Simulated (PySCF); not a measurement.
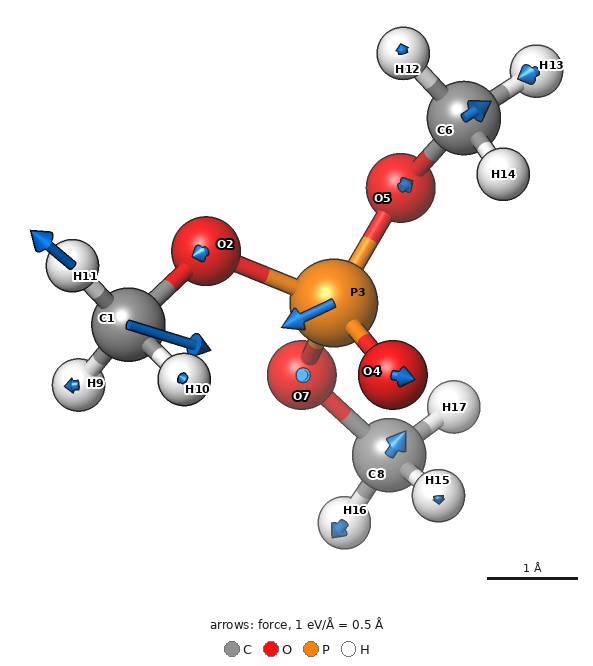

Starting geometry of C₃H₉O₄P with the computed forces as blue arrows. A ball-and-stick model, seen from a free direction.

The start comes from GFN2-xTB. Its atoms were then displaced at random by about 0.01 Å.

Computed with PBE0-D3(BJ)/def2-SVP geometry optimisation, gas phase in PySCF 2.14.0, density-fitted response routines. 

Q: What follows when this structure is relaxed?

A: It isn't relaxed: the largest force vector, on C1, is 2.29 eV/Å. The final displacements have little in common with the starting forces (cosine between the two patterns 0.15). The atom that moves furthest after the best rigid fit is H15 (0.16 Å). By element the largest moves are H 0.16 Å, O 0.11 Å, P 0.10 Å, C 0.04 Å. Near-neighbour distances that change, for instance: C1–H11 1.058 → 1.098 Å, C1–O2 1.446 → 1.418 Å, P3–O5 1.581 → 1.600 Å, C6–H13 1.116 → 1.098 Å. Bond angles that change, for instance: H9–C1–H11 112.9° → 109.2°, O2–C1–H10 108.6° → 110.8°, H10–C1–H11 111.8° → 109.7°. Over 7 geometry steps the energy falls by 10.0 kJ/mol.

The PBE0-D3(BJ)/def2-SVP geometry optimisation behind this (17 atoms in its input) took 95 s on one thread of Arm Neoverse V1, with a peak memory of 0.64 GiB. The host was shared with other jobs.
